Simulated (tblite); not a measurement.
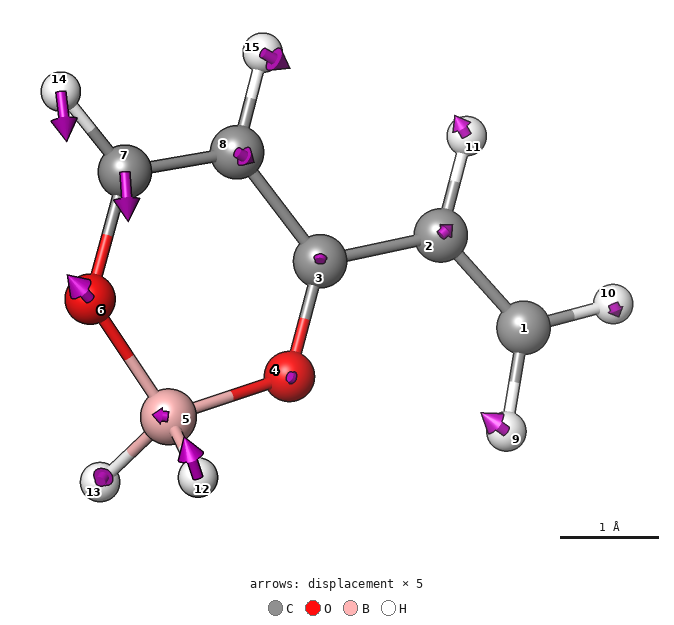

A relaxation of C5H7BO2. The starting structure is drawn; purple arrows show the displacements, 5 times their true length. The two geometries are superimposed by the best rigid fit.

Style: ball-and-stick. Shown at a tilt.

These are results of tblite, GFN2-xTB geometry optimisation, gas phase, not measurements. 

Q: Describe the change and its energy.

A: H14 moves most after the best rigid fit: 0.11 Å. By element the largest moves are H 0.11 Å, C 0.11 Å, O 0.08 Å, B 0.04 Å. Near-neighbour distances that change, for instance: O6–C7 1.387 → 1.262 Å, C7–C8 1.325 → 1.385 Å, C3–C8 1.459 → 1.405 Å, B5–O6 1.491 → 1.544 Å. Bond angles that change, for instance: O6–C7–C8 117.5° → 125.5°, H12–B5–H13 109.9° → 115.7°, O6–C7–H14 120.0° → 115.2°. After 27 geometry steps the energy has fallen by 57.0 kJ/mol. Cost: 0.18 s on 1 thread of Arm Neoverse V1, with other jobs on the host.
